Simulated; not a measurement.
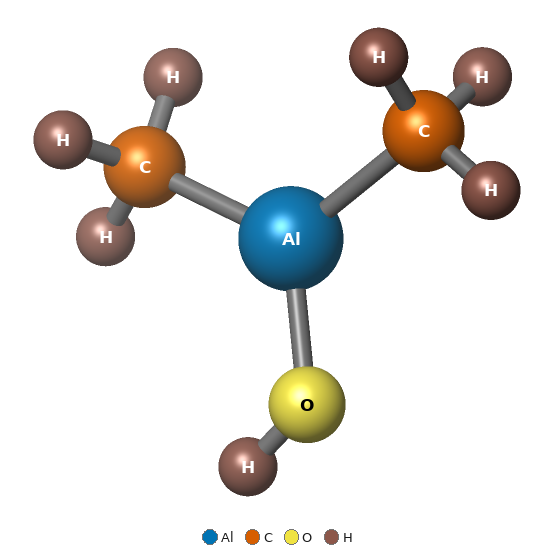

The picture comes from a calculation with the program.

The picture shows a molecular structure as a ball-and-stick model.

Count the atoms of each element.

Answer. C₂H₇AlO, 11 atoms: 2 carbon, 7 hydrogen, 1 aluminium and 1 oxygen.

Give the symmetry (Schoenflies symbol).

Answer. C1.

Count the bonded pairs by element.

Answer. 6 C–H, 2 C–Al, 1 Al–O, 1 O–H. Sticks follow a distance rule.

The PBE0-D4/def2-TZVP relaxation behind this (11 atoms in its input) took 52 s of wall time on 3 threads of Intel Xeon at 2.3 GHz. The host was shared, and the program was a development build.
